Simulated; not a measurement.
**Molecular dynamics, with input and output: Si2NH7 (part 1 of 5)**

The run: molecular dynamics of Si2NH7. Method and program: RHF/def2-SVP.

It belongs to a series of runs on one base structure; here: dynamics from the highest image of the converged band. Figures and captions count atoms from 1; the log counts them from 0 in places.

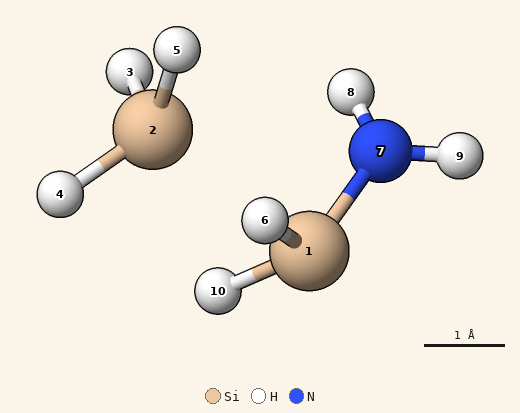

*The input geometry (ball-and-stick view, seen at a tilt; atoms are numbered from 1 in the order of the input).*

Bond lengths as drawn: H–N 1.00 Å, H–Si 1.48 to 1.51 Å and N–Si 1.73 Å.

**Input**
```yaml
crystal:
  periodic: [false, false, false]
  atoms:
    - { symbol: Si, position_ang: [0.451142, 0.137864, -0.623053] }
    - { symbol: Si, position_ang: [0.946129, -0.014542, 1.89003] }
    - { symbol: H, position_ang: [-0.396063, -0.032795, 2.526993] }
    - { symbol: H, position_ang: [1.678861, -1.26592, 2.185193] }
    - { symbol: H, position_ang: [1.68938, 1.145821, 2.433961] }
    - { symbol: H, position_ang: [1.742734, 0.359789, 0.129146] }
    - { symbol: "N", position_ang: [-0.694912, 1.419999, -0.442079] }
    - { symbol: H, position_ang: [-1.347312, 1.531747, 0.307802] }
    - { symbol: H, position_ang: [-0.884323, 2.040716, -1.202265] }
    - { symbol: H, position_ang: [-0.046937, -1.193182, -0.197125] }
basis:
  gaussian: { orbitals: def2-SVP }
hamiltonian:
  xc: hf
md:
  timestep: 0.5
  n_steps: 200
  ensemble: nve
  temperature: 300.0
  initial_velocities: maxwell_boltzmann
  seed: 3896
```

Machine: 1 thread of AMD EPYC (Zen 5), 32 GiB of memory available, shared host.

Run as:
```bash
dft run input.yaml --threads 1 --pin off --max-ram 2048MiB --backend cpu --events-out ev --progress --plain --runs-dir out
```

**The program's output**
```
Engine: dft, x86_64-unknown-linux-gnu
Functional definition: HF
  exchange = exact_x
  correlation = 0
894 factors; integrals over basis functions are off by at most 2.8e-4 eV
mean field evaluation 1: about -17305.9895 eV, gradient 2.9e1 eV
mean field evaluation 2: about -17306.0150 eV, gradient 2.9e1 eV
mean field evaluation 4: about -17308.3107 eV, gradient 2.8e0 eV
mean field evaluation 8: about -17308.3518 eV, gradient 1.1e-1 eV
mean field -17308.35188854 eV, -636.0701998816 hartree, gradient 9.4e-6 eV, S^2 0.000000; 0 other end points of the search recorded, 0 dependent functions left out
the calculation of the forces begins
reference -17308.35188854 eV, -636.0701998816 hartree; 21, 21 occupied and 64, 64 virtual orbitals, 894 factors
md step     0: t =     0.00 fs  T =   300.0 K  F+E_penalty+E_count = -17308.35188854 eV  E_kin = 0.310224 eV  conserved = -17308.04166454 eV  (32 SCF iters)
these checks for a lower state are left out or cut short: starts, cluster_reference, orbital_swaps, neighbouring_geometries, increment
894 factors; integrals over basis functions are off by at most 2.8e-4 eV
mean field evaluation 16: about -17308.3372 eV, gradient 7.6e-5 eV
mean field -17308.33719594 eV, -636.0696599384 hartree, gradient 9.3e-6 eV, S^2 0.000000; 0 other end points of the search recorded, 0 dependent functions left out
the calculation of the forces begins
reference -17308.33719594 eV, -636.0696599384 hartree; 21, 21 occupied and 64, 64 virtual orbitals, 894 factors
md step     1: t =     0.50 fs  T =   286.0 K  F+E_penalty+E_count = -17308.33719594 eV  E_kin = 0.295769 eV  conserved = -17308.04142689 eV  (32 SCF iters)
[... from here on the SCF iterations and repeated set-up lines of each step are left out, up to the last step ...]
md step     2: t =     1.00 fs  T =   249.5 K  F+E_penalty+E_count = -17308.29832616 eV  E_kin = 0.258000 eV  conserved = -17308.04032603 eV  (32 SCF iters)
md step     3: t =     1.50 fs  T =   206.9 K  F+E_penalty+E_count = -17308.25283110 eV  E_kin = 0.213929 eV  conserved = -17308.03890184 eV  (32 SCF iters)
md step     4: t =     2.00 fs  T =   178.3 K  F+E_penalty+E_count = -17308.22251062 eV  E_kin = 0.184365 eV  conserved = -17308.03814599 eV  (26 SCF iters)
md step     5: t =     2.50 fs  T =   174.3 K  F+E_penalty+E_count = -17308.21880056 eV  E_kin = 0.180200 eV  conserved = -17308.03860034 eV  (25 SCF iters)
md step     6: t =     3.00 fs  T =   188.8 K  F+E_penalty+E_count = -17308.23498597 eV  E_kin = 0.195214 eV  conserved = -17308.03977214 eV  (32 SCF iters)
md step     7: t =     3.50 fs  T =   205.5 K  F+E_penalty+E_count = -17308.25320346 eV  E_kin = 0.212499 eV  conserved = -17308.04070483 eV  (32 SCF iters)
md step     8: t =     4.00 fs  T =   210.4 K  F+E_penalty+E_count = -17308.25848014 eV  E_kin = 0.217603 eV  conserved = -17308.04087686 eV  (32 SCF iters)
md step     9: t =     4.50 fs  T =   199.8 K  F+E_penalty+E_count = -17308.24704397 eV  E_kin = 0.206646 eV  conserved = -17308.04039846 eV  (31 SCF iters)
md step    10: t =     5.00 fs  T =   179.6 K  F+E_penalty+E_count = -17308.22534820 eV  E_kin = 0.185688 eV  conserved = -17308.03965976 eV  (31 SCF iters)
md step    11: t =     5.50 fs  T =   159.9 K  F+E_penalty+E_count = -17308.20440497 eV  E_kin = 0.165397 eV  conserved = -17308.03900788 eV  (31 SCF iters)
md step    12: t =     6.00 fs  T =   150.5 K  F+E_penalty+E_count = -17308.19431214 eV  E_kin = 0.155669 eV  conserved = -17308.03864355 eV  (25 SCF iters)
md step    13: t =     6.50 fs  T =   156.9 K  F+E_penalty+E_count = -17308.20085734 eV  E_kin = 0.162211 eV  conserved = -17308.03864645 eV  (26 SCF iters)
md step    14: t =     7.00 fs  T =   179.0 K  F+E_penalty+E_count = -17308.22406588 eV  E_kin = 0.185049 eV  conserved = -17308.03901665 eV  (26 SCF iters)
md step    15: t =     7.50 fs  T =   211.3 K  F+E_penalty+E_count = -17308.25815687 eV  E_kin = 0.218472 eV  conserved = -17308.03968481 eV  (26 SCF iters)
md step    16: t =     8.00 fs  T =   244.0 K  F+E_penalty+E_count = -17308.29277269 eV  E_kin = 0.252288 eV  conserved = -17308.04048443 eV  (32 SCF iters)
md step    17: t =     8.50 fs  T =   265.7 K  F+E_penalty+E_count = -17308.31585603 eV  E_kin = 0.274747 eV  conserved = -17308.04110890 eV  (32 SCF iters)
md step    18: t =     9.00 fs  T =   268.3 K  F+E_penalty+E_count = -17308.31859776 eV  E_kin = 0.277447 eV  conserved = -17308.04115119 eV  (32 SCF iters)
md step    19: t =     9.50 fs  T =   252.7 K  F+E_penalty+E_count = -17308.30160044 eV  E_kin = 0.261273 eV  conserved = -17308.04032756 eV  (32 SCF iters)
md step    20: t =    10.00 fs  T =   231.9 K  F+E_penalty+E_count = -17308.27863460 eV  E_kin = 0.239766 eV  conserved = -17308.03886852 eV  (32 SCF iters)
md step    21: t =    10.50 fs  T =   227.1 K  F+E_penalty+E_count = -17308.27248391 eV  E_kin = 0.234842 eV  conserved = -17308.03764179 eV  (33 SCF iters)
md step    22: t =    11.00 fs  T =   255.6 K  F+E_penalty+E_count = -17308.30184867 eV  E_kin = 0.264328 eV  conserved = -17308.03752080 eV  (26 SCF iters)
md step    23: t =    11.50 fs  T =   319.3 K  F+E_penalty+E_count = -17308.36870874 eV  E_kin = 0.330211 eV  conserved = -17308.03849815 eV  (32 SCF iters)
md step    24: t =    12.00 fs  T =   404.9 K  F+E_penalty+E_count = -17308.45840351 eV  E_kin = 0.418683 eV  conserved = -17308.03972007 eV  (31 SCF iters)
md step    25: t =    12.50 fs  T =   494.7 K  F+E_penalty+E_count = -17308.55197456 eV  E_kin = 0.511598 eV  conserved = -17308.04037677 eV  (31 SCF iters)
md step    26: t =    13.00 fs  T =   578.5 K  F+E_penalty+E_count = -17308.63844754 eV  E_kin = 0.598177 eV  conserved = -17308.04027026 eV  (31 SCF iters)
md step    27: t =    13.50 fs  T =   656.5 K  F+E_penalty+E_count = -17308.71851607 eV  E_kin = 0.678855 eV  conserved = -17308.03966117 eV  (31 SCF iters)
md step    28: t =    14.00 fs  T =   737.1 K  F+E_penalty+E_count = -17308.80109262 eV  E_kin = 0.762181 eV  conserved = -17308.03891193 eV  (31 SCF iters)
md step    29: t =    14.50 fs  T =   831.2 K  F+E_penalty+E_count = -17308.89782006 eV  E_kin = 0.859522 eV  conserved = -17308.03829784 eV  (31 SCF iters)
md step    30: t =    15.00 fs  T =   948.3 K  F+E_penalty+E_count = -17309.01861327 eV  E_kin = 0.980624 eV  conserved = -17308.03798942 eV  (31 SCF iters)
md step    31: t =    15.50 fs  T =  1093.4 K  F+E_penalty+E_count = -17309.16880002 eV  E_kin = 1.130715 eV  conserved = -17308.03808541 eV  (30 SCF iters)
md step    32: t =    16.00 fs  T =  1265.8 K  F+E_penalty+E_count = -17309.34751287 eV  E_kin = 1.308889 eV  conserved = -17308.03862381 eV  (31 SCF iters)
md step    33: t =    16.50 fs  T =  1457.9 K  F+E_penalty+E_count = -17309.54718611 eV  E_kin = 1.507629 eV  conserved = -17308.03955698 eV  (30 SCF iters)
md step    34: t =    17.00 fs  T =  1657.4 K  F+E_penalty+E_count = -17309.75453612 eV  E_kin = 1.713838 eV  conserved = -17308.04069781 eV  (30 SCF iters)
md step    35: t =    17.50 fs  T =  1849.0 K  F+E_penalty+E_count = -17309.95372400 eV  E_kin = 1.912029 eV  conserved = -17308.04169452 eV  (31 SCF iters)
md step    36: t =    18.00 fs  T =  2020.8 K  F+E_penalty+E_count = -17310.13183924 eV  E_kin = 2.089700 eV  conserved = -17308.04213928 eV  (30 SCF iters)
md step    37: t =    18.50 fs  T =  2169.0 K  F+E_penalty+E_count = -17310.28479170 eV  E_kin = 2.242912 eV  conserved = -17308.04187949 eV  (30 SCF iters)
md step    38: t =    19.00 fs  T =  2299.3 K  F+E_penalty+E_count = -17310.41895465 eV  E_kin = 2.377622 eV  conserved = -17308.04133243 eV  (30 SCF iters)
md step    39: t =    19.50 fs  T =  2420.6 K  F+E_penalty+E_count = -17310.54442679 eV  E_kin = 2.503122 eV  conserved = -17308.04130463 eV  (30 SCF iters)
md step    40: t =    20.00 fs  T =  2534.6 K  F+E_penalty+E_count = -17310.66313886 eV  E_kin = 2.620929 eV  conserved = -17308.04221012 eV  (30 SCF iters)
md step    41: t =    20.50 fs  T =  2629.7 K  F+E_penalty+E_count = -17310.76286784 eV  E_kin = 2.719274 eV  conserved = -17308.04359361 eV  (30 SCF iters)
md step    42: t =    21.00 fs  T =  2687.5 K  F+E_penalty+E_count = -17310.82370523 eV  E_kin = 2.779082 eV  conserved = -17308.04462331 eV  (30 SCF iters)
md step    43: t =    21.50 fs  T =  2693.6 K  F+E_penalty+E_count = -17310.83028607 eV  E_kin = 2.785441 eV  conserved = -17308.04484509 eV  (31 SCF iters)
md step    44: t =    22.00 fs  T =  2644.6 K  F+E_penalty+E_count = -17310.77904420 eV  E_kin = 2.734697 eV  conserved = -17308.04434765 eV  (30 SCF iters)
md step    45: t =    22.50 fs  T =  2547.2 K  F+E_penalty+E_count = -17310.67750330 eV  E_kin = 2.634036 eV  conserved = -17308.04346695 eV  (30 SCF iters)
md step    46: t =    23.00 fs  T =  2414.7 K  F+E_penalty+E_count = -17310.53945602 eV  E_kin = 2.496944 eV  conserved = -17308.04251242 eV  (30 SCF iters)
md step    47: t =    23.50 fs  T =  2261.4 K  F+E_penalty+E_count = -17310.38014644 eV  E_kin = 2.338469 eV  conserved = -17308.04167778 eV  (30 SCF iters)
md step    48: t =    24.00 fs  T =  2100.4 K  F+E_penalty+E_count = -17310.21303467 eV  E_kin = 2.171967 eV  conserved = -17308.04106770 eV  (30 SCF iters)
md step    49: t =    24.50 fs  T =  1941.1 K  F+E_penalty+E_count = -17310.04796728 eV  E_kin = 2.007228 eV  conserved = -17308.04073937 eV  (31 SCF iters)
md step    50: t =    25.00 fs  T =  1788.6 K  F+E_penalty+E_count = -17309.89021797 eV  E_kin = 1.849504 eV  conserved = -17308.04071411 eV  (31 SCF iters)
md step    51: t =    25.50 fs  T =  1643.3 K  F+E_penalty+E_count = -17309.74024763 eV  E_kin = 1.699298 eV  conserved = -17308.04094932 eV  (31 SCF iters)
md step    52: t =    26.00 fs  T =  1502.1 K  F+E_penalty+E_count = -17309.59460496 eV  E_kin = 1.553323 eV  conserved = -17308.04128234 eV  (31 SCF iters)
md step    53: t =    26.50 fs  T =  1360.9 K  F+E_penalty+E_count = -17309.44868128 eV  E_kin = 1.407266 eV  conserved = -17308.04141569 eV  (31 SCF iters)
md step    54: t =    27.00 fs  T =  1218.7 K  F+E_penalty+E_count = -17309.30131432 eV  E_kin = 1.260269 eV  conserved = -17308.04104495 eV  (30 SCF iters)
md step    55: t =    27.50 fs  T =  1082.0 K  F+E_penalty+E_count = -17309.15907546 eV  E_kin = 1.118910 eV  conserved = -17308.04016519 eV  (30 SCF iters)
md step    56: t =    28.00 fs  T =   963.7 K  F+E_penalty+E_count = -17309.03580514 eV  E_kin = 0.996515 eV  conserved = -17308.03929019 eV  (30 SCF iters)
md step    57: t =    28.50 fs  T =   875.7 K  F+E_penalty+E_count = -17308.94472213 eV  E_kin = 0.905580 eV  conserved = -17308.03914212 eV  (31 SCF iters)
md step    58: t =    29.00 fs  T =   820.1 K  F+E_penalty+E_count = -17308.88800389 eV  E_kin = 0.848080 eV  conserved = -17308.03992432 eV  (32 SCF iters)
md step    59: t =    29.50 fs  T =   786.2 K  F+E_penalty+E_count = -17308.85401266 eV  E_kin = 0.812946 eV  conserved = -17308.04106710 eV  (32 SCF iters)
md step    60: t =    30.00 fs  T =   758.0 K  F+E_penalty+E_count = -17308.82561952 eV  E_kin = 0.783826 eV  conserved = -17308.04179339 eV  (31 SCF iters)
md step    61: t =    30.50 fs  T =   725.4 K  F+E_penalty+E_count = -17308.79181786 eV  E_kin = 0.750086 eV  conserved = -17308.04173219 eV  (31 SCF iters)
md step    62: t =    31.00 fs  T =   689.3 K  F+E_penalty+E_count = -17308.75374547 eV  E_kin = 0.712768 eV  conserved = -17308.04097703 eV  (31 SCF iters)
md step    63: t =    31.50 fs  T =   661.3 K  F+E_penalty+E_count = -17308.72367160 eV  E_kin = 0.683842 eV  conserved = -17308.03982927 eV  (29 SCF iters)
md step    64: t =    32.00 fs  T =   659.3 K  F+E_penalty+E_count = -17308.72037289 eV  E_kin = 0.681757 eV  conserved = -17308.03861581 eV  (34 SCF iters)
md step    65: t =    32.50 fs  T =   702.2 K  F+E_penalty+E_count = -17308.76377552 eV  E_kin = 0.726128 eV  conserved = -17308.03764789 eV  (30 SCF iters)
md step    66: t =    33.00 fs  T =   805.0 K  F+E_penalty+E_count = -17308.86972011 eV  E_kin = 0.832484 eV  conserved = -17308.03723637 eV  (30 SCF iters)
md step    67: t =    33.50 fs  T =   974.0 K  F+E_penalty+E_count = -17309.04489474 eV  E_kin = 1.007239 eV  conserved = -17308.03765582 eV  (30 SCF iters)
md step    68: t =    34.00 fs  T =  1202.6 K  F+E_penalty+E_count = -17309.28260539 eV  E_kin = 1.243571 eV  conserved = -17308.03903458 eV  (30 SCF iters)
md step    69: t =    34.50 fs  T =  1469.8 K  F+E_penalty+E_count = -17309.56106407 eV  E_kin = 1.519849 eV  conserved = -17308.04121513 eV  (30 SCF iters)
md step    70: t =    35.00 fs  T =  1743.1 K  F+E_penalty+E_count = -17309.84620717 eV  E_kin = 1.802528 eV  conserved = -17308.04367900 eV  (29 SCF iters)
md step    71: t =    35.50 fs  T =  1986.6 K  F+E_penalty+E_count = -17310.09995490 eV  E_kin = 2.054306 eV  conserved = -17308.04564895 eV  (29 SCF iters)
md step    72: t =    36.00 fs  T =  2171.6 K  F+E_penalty+E_count = -17310.29203181 eV  E_kin = 2.245580 eV  conserved = -17308.04645162 eV  (30 SCF iters)
md step    73: t =    36.50 fs  T =  2285.8 K  F+E_penalty+E_count = -17310.40974318 eV  E_kin = 2.363726 eV  conserved = -17308.04601695 eV  (31 SCF iters)
md step    74: t =    37.00 fs  T =  2334.0 K  F+E_penalty+E_count = -17310.45862511 eV  E_kin = 2.413580 eV  conserved = -17308.04504496 eV  (30 SCF iters)
md step    75: t =    37.50 fs  T =  2328.5 K  F+E_penalty+E_count = -17310.45220713 eV  E_kin = 2.407804 eV  conserved = -17308.04440286 eV  (30 SCF iters)
md step    76: t =    38.00 fs  T =  2277.7 K  F+E_penalty+E_count = -17310.39962488 eV  E_kin = 2.355345 eV  conserved = -17308.04427945 eV  (30 SCF iters)
md step    77: t =    38.50 fs  T =  2184.2 K  F+E_penalty+E_count = -17310.30275929 eV  E_kin = 2.258609 eV  conserved = -17308.04414996 eV  (30 SCF iters)
md step    78: t =    39.00 fs  T =  2050.2 K  F+E_penalty+E_count = -17310.16353431 eV  E_kin = 2.120034 eV  conserved = -17308.04349998 eV  (30 SCF iters)
md step    79: t =    39.50 fs  T =  1885.0 K  F+E_penalty+E_count = -17309.99149084 eV  E_kin = 1.949190 eV  conserved = -17308.04230036 eV  (30 SCF iters)
md step    80: t =    40.00 fs  T =  1705.6 K  F+E_penalty+E_count = -17309.80459548 eV  E_kin = 1.763719 eV  conserved = -17308.04087666 eV  (30 SCF iters)
md step    81: t =    40.50 fs  T =  1532.8 K  F+E_penalty+E_count = -17309.62459883 eV  E_kin = 1.585002 eV  conserved = -17308.03959714 eV  (30 SCF iters)
md step    82: t =    41.00 fs  T =  1385.5 K  F+E_penalty+E_count = -17309.47137602 eV  E_kin = 1.432672 eV  conserved = -17308.03870442 eV  (29 SCF iters)
md step    83: t =    41.50 fs  T =  1277.1 K  F+E_penalty+E_count = -17309.35893913 eV  E_kin = 1.320634 eV  conserved = -17308.03830467 eV  (29 SCF iters)
md step    84: t =    42.00 fs  T =  1213.8 K  F+E_penalty+E_count = -17309.29355555 eV  E_kin = 1.255149 eV  conserved = -17308.03840669 eV  (30 SCF iters)
md step    85: t =    42.50 fs  T =  1193.9 K  F+E_penalty+E_count = -17309.27349430 eV  E_kin = 1.234542 eV  conserved = -17308.03895211 eV  (30 SCF iters)
md step    86: t =    43.00 fs  T =  1209.0 K  F+E_penalty+E_count = -17309.29000716 eV  E_kin = 1.250200 eV  conserved = -17308.03980677 eV  (30 SCF iters)
md step    87: t =    43.50 fs  T =  1246.5 K  F+E_penalty+E_count = -17309.32966280 eV  E_kin = 1.288938 eV  conserved = -17308.04072463 eV  (32 SCF iters)
md step    88: t =    44.00 fs  T =  1293.0 K  F+E_penalty+E_count = -17309.37845346 eV  E_kin = 1.337104 eV  conserved = -17308.04134905 eV  (30 SCF iters)
md step    89: t =    44.50 fs  T =  1340.3 K  F+E_penalty+E_count = -17309.42735976 eV  E_kin = 1.385985 eV  conserved = -17308.04137440 eV  (31 SCF iters)
md step    90: t =    45.00 fs  T =  1388.5 K  F+E_penalty+E_count = -17309.47667533 eV  E_kin = 1.435782 eV  conserved = -17308.04089368 eV  (30 SCF iters)
md step    91: t =    45.50 fs  T =  1444.2 K  F+E_penalty+E_count = -17309.53404086 eV  E_kin = 1.493430 eV  conserved = -17308.04061124 eV  (30 SCF iters)
md step    92: t =    46.00 fs  T =  1510.9 K  F+E_penalty+E_count = -17309.60378288 eV  E_kin = 1.562399 eV  conserved = -17308.04138428 eV  (30 SCF iters)
md step    93: t =    46.50 fs  T =  1577.6 K  F+E_penalty+E_count = -17309.67467429 eV  E_kin = 1.631365 eV  conserved = -17308.04330901 eV  (30 SCF iters)
md step    94: t =    47.00 fs  T =  1618.3 K  F+E_penalty+E_count = -17309.71889850 eV  E_kin = 1.673430 eV  conserved = -17308.04546803 eV  (30 SCF iters)
md step    95: t =    47.50 fs  T =  1604.3 K  F+E_penalty+E_count = -17309.70563685 eV  E_kin = 1.658979 eV  conserved = -17308.04665832 eV  (30 SCF iters)
md step    96: t =    48.00 fs  T =  1521.1 K  F+E_penalty+E_count = -17309.61912003 eV  E_kin = 1.572985 eV  conserved = -17308.04613503 eV  (30 SCF iters)
md step    97: t =    48.50 fs  T =  1379.2 K  F+E_penalty+E_count = -17309.47000619 eV  E_kin = 1.426172 eV  conserved = -17308.04383386 eV  (30 SCF iters)
md step    98: t =    49.00 fs  T =  1214.2 K  F+E_penalty+E_count = -17309.29602204 eV  E_kin = 1.255631 eV  conserved = -17308.04039127 eV  (30 SCF iters)
md step    99: t =    49.50 fs  T =  1077.8 K  F+E_penalty+E_count = -17309.15159847 eV  E_kin = 1.114522 eV  conserved = -17308.03707625 eV  (30 SCF iters)
md step   100: t =    50.00 fs  T =  1018.2 K  F+E_penalty+E_count = -17309.08827979 eV  E_kin = 1.052940 eV  conserved = -17308.03534029 eV  (30 SCF iters)
md step   101: t =    50.50 fs  T =  1060.9 K  F+E_penalty+E_count = -17309.13302313 eV  E_kin = 1.097024 eV  conserved = -17308.03599946 eV  (30 SCF iters)
md step   102: t =    51.00 fs  T =  1196.6 K  F+E_penalty+E_count = -17309.27610101 eV  E_kin = 1.237405 eV  conserved = -17308.03869571 eV  (29 SCF iters)
md step   103: t =    51.50 fs  T =  1386.7 K  F+E_penalty+E_count = -17309.47612948 eV  E_kin = 1.433950 eV  conserved = -17308.04217925 eV  (30 SCF iters)
md step   104: t =    52.00 fs  T =  1579.4 K  F+E_penalty+E_count = -17309.67833876 eV  E_kin = 1.633220 eV  conserved = -17308.04511828 eV  (29 SCF iters)
md step   105: t =    52.50 fs  T =  1729.1 K  F+E_penalty+E_count = -17309.83471478 eV  E_kin = 1.788018 eV  conserved = -17308.04669692 eV  (30 SCF iters)
md step   106: t =    53.00 fs  T =  1808.7 K  F+E_penalty+E_count = -17309.91709642 eV  E_kin = 1.870382 eV  conserved = -17308.04671471 eV  (31 SCF iters)
md step   107: t =    53.50 fs  T =  1813.8 K  F+E_penalty+E_count = -17309.92107030 eV  E_kin = 1.875611 eV  conserved = -17308.04545967 eV  (31 SCF iters)
md step   108: t =    54.00 fs  T =  1758.6 K  F+E_penalty+E_count = -17309.86211717 eV  E_kin = 1.818529 eV  conserved = -17308.04358771 eV  (30 SCF iters)
md step   109: t =    54.50 fs  T =  1667.3 K  F+E_penalty+E_count = -17309.76598925 eV  E_kin = 1.724099 eV  conserved = -17308.04189064 eV  (31 SCF iters)
md step   110: t =    55.00 fs  T =  1562.9 K  F+E_penalty+E_count = -17309.65705834 eV  E_kin = 1.616190 eV  conserved = -17308.04086789 eV  (29 SCF iters)
md step   111: t =    55.50 fs  T =  1460.6 K  F+E_penalty+E_count = -17309.55080602 eV  E_kin = 1.510347 eV  conserved = -17308.04045948 eV  (30 SCF iters)
```

Run time: the run behind this (10 atoms in its input) took 2.2 min of wall time on one thread of AMD EPYC 9R45 (Zen 5). The machine was shared, so the time is rough. The program was a development build.
